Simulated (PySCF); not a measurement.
# C4H2F3N2−: NMR shifts and electronic excitations in gas and solvents

Aim: compute the NMR shifts and electronic excitations of C4H2F3N2− (`FC(F)(F)c1ncc[n-]1`), and see what a dielectric continuum does where one was used.

Computed with PySCF 2.14.0, with density-fitted response routines of our own, on a single molecule, in the gas phase or a continuum. Atoms count from 0, in the outputs and in this text.

## 1. The molecule as given

11 atoms, charge -1, multiplicity 1; geometry from: GFN2-xTB.

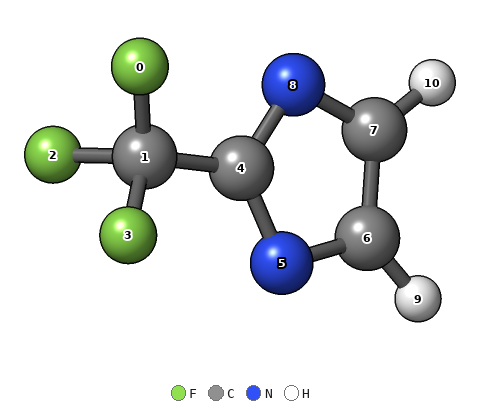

The starting geometry (fluorine green, carbon grey, nitrogen blue, hydrogen white), atoms numbered.

## 2. Optimising the geometry at PBE0-D3(BJ)/def2-SVP

The job: settings as JSON, then the geometry in Å.

```
{"job": {"xc": "PBE0", "basis": "def2-SVP", "d3": "d3bj", "grid": 1, "kind": "geom"}, "charge": -1, "multiplicity": 1}
F      2.325153     0.768321     1.015899
C      1.775979     0.159063    -0.062100
F      2.441988    -1.040015    -0.131059
F      2.244423     0.849327    -1.129034
C      0.312282     0.042354    -0.011820
N     -0.436943     0.024829    -1.122408
C     -1.688605    -0.111749    -0.634664
C     -1.637115    -0.174064     0.742047
N     -0.352041    -0.078036     1.145505
H     -2.540933    -0.156368    -1.293171
H     -2.438764    -0.280991     1.454843
```

Command:

```sh
$ OMP_NUM_THREADS=1 python probes_run.py task.json out
```

This one command runs all jobs of the session in turn.

Output:

```text
step   0  E = -561.71900425  max force = 0.028067
step   1  E = -561.72043985  max force = 0.012206
step   2  E = -561.72053026  max force = 0.002757
step   3  E = -561.72063900  max force = 0.001539
step   4  E = -561.72063340  max force = 0.001593
step   5  E = -561.72065153  max force = 0.000554
step   6  E = -561.72065454  max force = 0.000420
optimisation converged
```

Run time: 2.1 min. Hardware: 1 thread, shared host.

Relaxation path:

```tsv
step	energy from step 0 (eV)	largest force component (eV/Å)
0	0.0000	1.4433
1	-0.0391	0.6277
2	-0.0415	0.1418
3	-0.0445	0.0791
4	-0.0443	0.0819
5	-0.0448	0.0285
6	-0.0449	0.0216
```

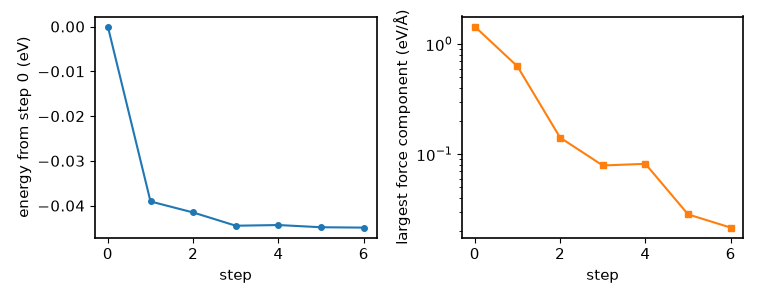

Energy and largest force along the relaxation.

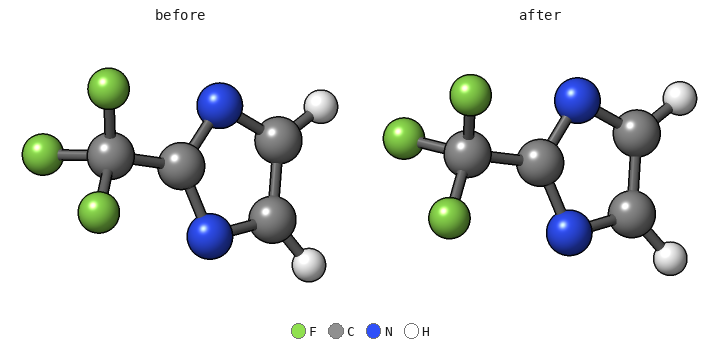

The geometry before (left) and after (right).

Close pairs (by a distance rule), those that changed most:

```tsv
bond	before (Å)	after (Å)	change (Å)
C6–C7	1.379	1.399	+0.020
C7–H10	1.078	1.095	+0.017
C6–H9	1.078	1.095	+0.017
C1–C4	1.469	1.483	+0.014
C1–F2	1.373	1.360	-0.013
C1–F3	1.354	1.343	-0.011
F0–C1	1.355	1.350	-0.005
C4–N8	1.340	1.343	+0.003
```

The final coordinates are the input of the step that follows.

```tsv
at the end point	value
point group (found at 0.08 Å tolerance)	C1
rotational constants (GHz, main isotopes)	3.604, 1.268, 1.119
```

## 3. NMR shieldings: PBE0/pcSseg-1 in dichloromethane

The job: settings as JSON, then the geometry in Å.

```
{"job": {"kind": "nmr", "xc": "PBE0", "basis": "pcSseg-1", "solvent": "dichloromethane", "pop": true}, "charge": -1, "multiplicity": 1}
F      2.331745     0.949172     0.830025
C      1.794015     0.136977    -0.104144
F      2.416749    -1.058046     0.081062
F      2.229706     0.582662    -1.293685
C      0.314995     0.060720    -0.026306
N     -0.450896     0.025826    -1.128256
C     -1.693537    -0.101006    -0.608798
C     -1.607214    -0.145769     0.786870
N     -0.310674    -0.042533     1.157214
H     -2.582571    -0.148665    -1.245672
H     -2.411742    -0.240616     1.523262
```

Method: GIAO PBE0/pcSseg-1 NMR shielding, non-relativistic, IEF-PCM dichloromethane.

Output:

```text
coarse grid: 10968 points
cycle   1  E = -561.9344252589  dE =  1.590e+00  |g| = 9.431e-01  |ddm| = 3.284e+00
cycle   2  E = -561.7732644408  dE =  1.612e-01  |g| = 1.406e+00  |ddm| = 1.435e+00
cycle   3  E = -562.0978576860  dE = -3.246e-01  |g| = 7.675e-02  |ddm| = 7.745e-01
cycle   4  E = -562.0986956100  dE = -8.379e-04  |g| = 5.123e-02  |ddm| = 1.085e-01
cycle   5  E = -562.0992834354  dE = -5.878e-04  |g| = 1.013e-02  |ddm| = 4.542e-02
cycle   6  E = -562.0993038445  dE = -2.041e-05  |g| = 4.065e-03  |ddm| = 1.061e-02
cycle   7  E = -562.0993076778  dE = -3.833e-06  |g| = 6.582e-04  |ddm| = 3.440e-03
final grid: 112376 points
cycle   8  E = -562.1686894236  dE = -4.540e-05  |g| = 6.917e-03  |ddm| = 2.805e-02
cycle   9  E = -562.1686860197  dE =  3.404e-06  |g| = 8.654e-03  |ddm| = 1.240e-02
cycle  10  E = -562.1686993565  dE = -1.334e-05  |g| = 7.450e-04  |ddm| = 5.911e-03
cycle  11  E = -562.1686994511  dE = -9.460e-08  |g| = 2.663e-04  |ddm| = 7.201e-04
cycle  12  E = -562.1686994637  dE = -1.253e-08  |g| = 9.639e-05  |ddm| = 2.455e-04
cycle  13  E = -562.1686994656  dE = -1.953e-09  |g| = 2.541e-05  |ddm| = 9.662e-05
cycle  14  E = -562.1686994658  dE = -1.323e-10  |g| = 8.450e-06  |ddm| = 2.277e-05
converged SCF energy = -562.1686994658

GIAO shielding tensors (ppm)
atom      isotropic    diamagn.    paramagn.     s11        s22        s33       span
  0 F      253.292     472.354    -219.062    171.242    241.817    346.817    175.575
  1 C       53.988     237.101    -183.113     45.738     54.538     61.687     15.950
  2 F      236.499     473.252    -236.753    143.394    223.702    342.402    199.009
  3 F      266.533     471.737    -205.205    187.176    260.275    352.147    164.971
  4 C       39.004     258.312    -219.309    -28.617     53.083     92.546    121.163
  5 N      -23.113     331.888    -355.001   -218.644    -98.141    247.446    466.090
  6 C       53.813     254.726    -200.913    -28.397     61.785    128.050    156.447
  7 C       52.275     254.630    -202.355    -30.685     60.705    126.805    157.490
  8 N      -21.487     332.152    -353.638   -218.156    -96.256    249.953    468.109
  9 H       24.227      31.220      -6.993     21.881     25.044     25.756      3.876
 10 H       24.137      31.185      -7.048     21.796     25.000     25.614      3.818
```

Run time: 52 s. Hardware: 1 thread, shared host.

Shifts follow as δ = σ(reference) − σ, with reference shieldings (ppm) from runs at the same level and on the same kind of geometry: 1H TMS 31.24, 13C TMS 185.3, 19F CFCl3 180.1, 15N NH3 268.2. The references are single molecules in the same continuum, so shifts against H2O, NH3, PH3, H3PO4 or CFCl3 are not on the usual liquid scales and can be off by tens of ppm. Atoms listed in one row are averaged.

```tsv
atoms	environment	σ (ppm)	δ (ppm)
C4	substituted aromatic carbon next to a ring nitrogen	39.0	146.3
C6, C7	aromatic CH next to a ring nitrogen	53.0	132.3
C1	CF3 carbon	54.0	131.3
H9, H10	hydrogen on an aromatic CH next to a ring nitrogen	24.18	7.06
F0, F2, F3	fluorine of a CF3 group	252.1	-72.0
N5, N8	pyridine-type nitrogen of an azole	-22.3	290.5
```

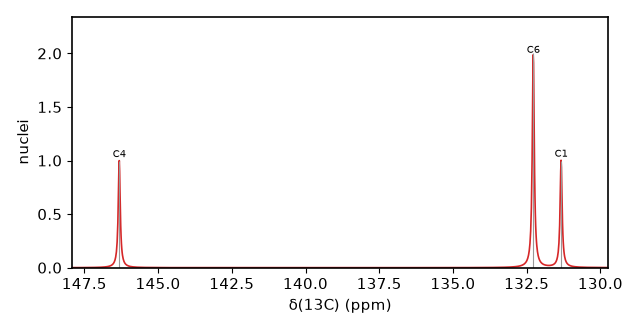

13C lines at the computed shifts, without couplings. Lines are broadened to a width of 0.08 ppm (Lorentzian).

Charges from the same density, by scheme (e):

```tsv
atoms	Mulliken	IAO	Hirshfeld	ESP fit
F0, F2, F3	-0.30	-0.30	-0.13	-0.19
C1	0.90	0.79	0.23	0.30
C4	0.04	0.05	-0.05	0.63
N5, N8	-0.51	-0.43	-0.31	-0.73
C6, C7	-0.08	-0.17	-0.11	-0.07
```

ESP fit charges:

```tsv
atom	value (e)
F0	-0.19
C1	0.30
F2	-0.19
F3	-0.19
C4	0.63
N5	-0.72
C6	-0.08
C7	-0.06
N8	-0.73
H9	0.12
H10	0.12
```

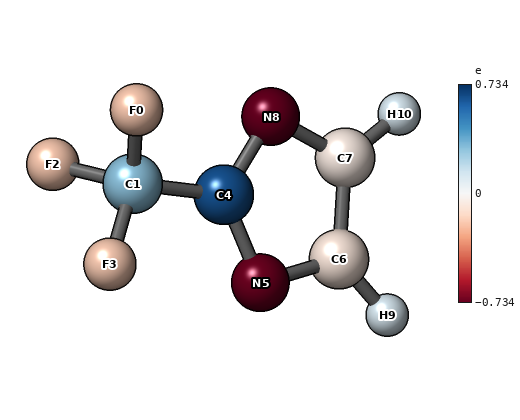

ESP fit charges, as colours on the atoms.

Mayer bond orders: F0–C1 0.99, C1–F2 0.98, C1–F3 0.99, C1–C4 0.99, C4–N5 1.44, N5–C6 1.43, C6–C7 1.47, C7–N8 1.43, N8–C4 1.43.

Ring of atoms C4, N5, C6, C7, N8: NICS(0) -12.8, NICS(1) -12.8, NICS(1)zz -34.5 ppm (means of both faces).

## 4. Shielding tensors: PBE0/pcSseg-1 in tetrahydrofuran

The job, as its differences from that of step 3:

```diff
@@ -1,2 +1,2 @@
-{"job": {"kind": "nmr", "xc": "PBE0", "basis": "pcSseg-1", "solvent": "dichloromethane", "pop": true}, "charge": -1, "multiplicity": 1}
+{"job": {"kind": "nmr", "xc": "PBE0", "basis": "pcSseg-1", "solvent": "tetrahydrofuran", "pop": false}, "charge": -1, "multiplicity": 1}
 F      2.331745     0.949172     0.830025
```

With the program's defaults for keys left out, this is: GIAO PBE0/pcSseg-1 NMR shielding, non-relativistic, IEF-PCM tetrahydrofuran.

Output:

```text
coarse grid: 10968 points
cycle   1  E = -561.9321057551  dE =  1.592e+00  |g| = 9.433e-01  |ddm| = 3.284e+00
cycle   2  E = -561.7707079970  dE =  1.614e-01  |g| = 1.407e+00  |ddm| = 1.436e+00
cycle   3  E = -562.0956273874  dE = -3.249e-01  |g| = 7.717e-02  |ddm| = 7.760e-01
cycle   4  E = -562.0964724349  dE = -8.450e-04  |g| = 5.162e-02  |ddm| = 1.096e-01
cycle   5  E = -562.0970696059  dE = -5.972e-04  |g| = 1.024e-02  |ddm| = 4.582e-02
cycle   6  E = -562.0970904811  dE = -2.088e-05  |g| = 4.104e-03  |ddm| = 1.072e-02
cycle   7  E = -562.0970943831  dE = -3.902e-06  |g| = 6.669e-04  |ddm| = 3.473e-03
final grid: 112376 points
cycle   8  E = -562.1664794343  dE = -4.539e-05  |g| = 6.911e-03  |ddm| = 2.806e-02
cycle   9  E = -562.1664760160  dE =  3.418e-06  |g| = 8.653e-03  |ddm| = 1.240e-02
cycle  10  E = -562.1664893563  dE = -1.334e-05  |g| = 7.456e-04  |ddm| = 5.917e-03
cycle  11  E = -562.1664894509  dE = -9.461e-08  |g| = 2.682e-04  |ddm| = 7.226e-04
cycle  12  E = -562.1664894637  dE = -1.275e-08  |g| = 9.728e-05  |ddm| = 2.487e-04
cycle  13  E = -562.1664894657  dE = -1.988e-09  |g| = 2.558e-05  |ddm| = 9.773e-05
cycle  14  E = -562.1664894658  dE = -1.370e-10  |g| = 8.555e-06  |ddm| = 2.297e-05
converged SCF energy = -562.1664894658

GIAO shielding tensors (ppm)
atom      isotropic    diamagn.    paramagn.     s11        s22        s33       span
  0 F      253.347     472.359    -219.012    171.296    241.875    346.869    175.573
  1 C       53.971     237.113    -183.142     45.705     54.556     61.653     15.949
  2 F      236.583     473.259    -236.676    143.490    223.788    342.472    198.982
  3 F      266.565     471.742    -205.177    187.204    260.312    352.179    164.976
  4 C       39.009     258.309    -219.301    -28.695     53.160     92.561    121.256
  5 N      -23.475     331.825    -355.300   -219.526    -98.268    247.370    466.897
  6 C       53.929     254.734    -200.805    -28.318     62.150    127.955    156.273
  7 C       52.392     254.637    -202.245    -30.607     61.069    126.714    157.322
  8 N      -21.857     332.090    -353.947   -219.047    -96.402    249.879    468.926
  9 H       24.246      31.251      -7.005     21.913     25.055     25.769      3.855
 10 H       24.155      31.215      -7.060     21.828     25.010     25.627      3.799
```

Run time: 45 s. Hardware: 1 thread, shared host.

Key values: δ C4 146.3, C6 132.1, C1 131.3, F0 -72.2, H9 7.04 ppm (means over like atoms).

(Continued in part 2 of 2.)
